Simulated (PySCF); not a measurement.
```xyz
16

C     1.5813   -0.8072    0.0771
C     0.8152    0.2256   -0.7490
N    -0.5388    0.5232   -0.3340
C    -1.4688   -0.5624   -0.4860
C    -0.6475    1.1920    0.9337
H     1.0822   -1.7887    0.0704
H     1.6896   -0.4933    1.1270
H     2.5938   -0.9494   -0.3306
H     1.3786    1.1751   -0.7541
H     0.7764   -0.1088   -1.8005
H    -1.3277   -1.3971    0.2377
H    -1.3919   -0.9853   -1.5003
H    -2.4996   -0.1942   -0.3564
H    -0.4141    0.5527    1.8153
H     0.0321    2.0585    0.9622
H    -1.6738    1.5694    1.0719
```

Geometry: PBE0-D3(BJ)/def2-SVP.

Level of theory: PySCF 2.14.0, density-fitted response routines, DFT single point, gas phase, functional wB97X.

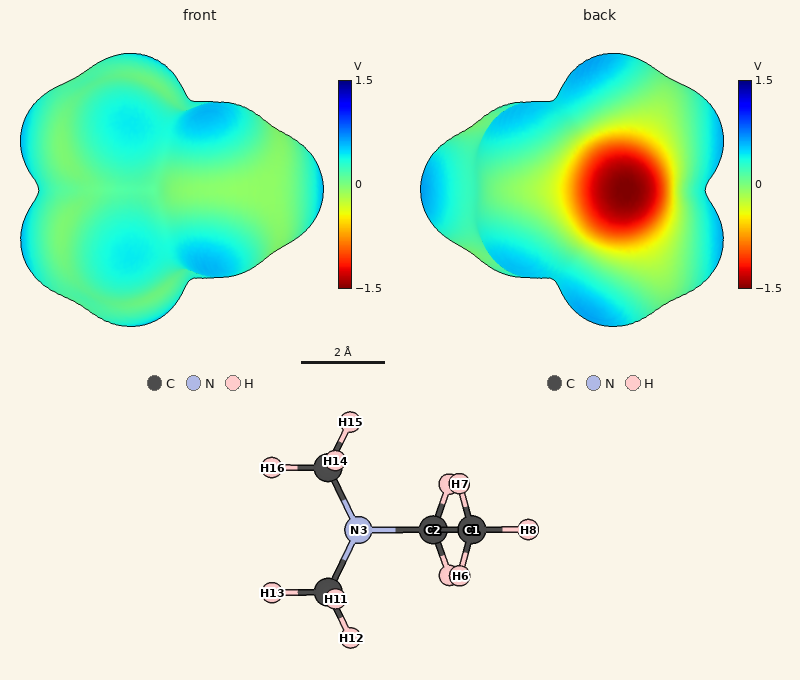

C₄H₁₁N (SMILES CCN(C)C). The molecular electrostatic potential painted on the density surface at 0.002 e/bohr³, seen from the front and from behind; red is negative and blue positive. The bare structure is drawn below in the same view.

Where is the surface potential most negative and most positive?

Answer. The most negative region (about −1.5 V) lies over N3, the most positive (about +0.6 V) over the H atoms. N3 is a likely acceptor of a hydrogen bond.

How polar is the molecule by this calculation?

Answer. Its dipole moment is 0.52 D.

Time and hardware: the PySCF run behind this (16 atoms in its input) took 14 s of wall time on one thread of Arm Neoverse V2, with a peak memory of 0.74 GiB. The host was shared, so the time is rough.
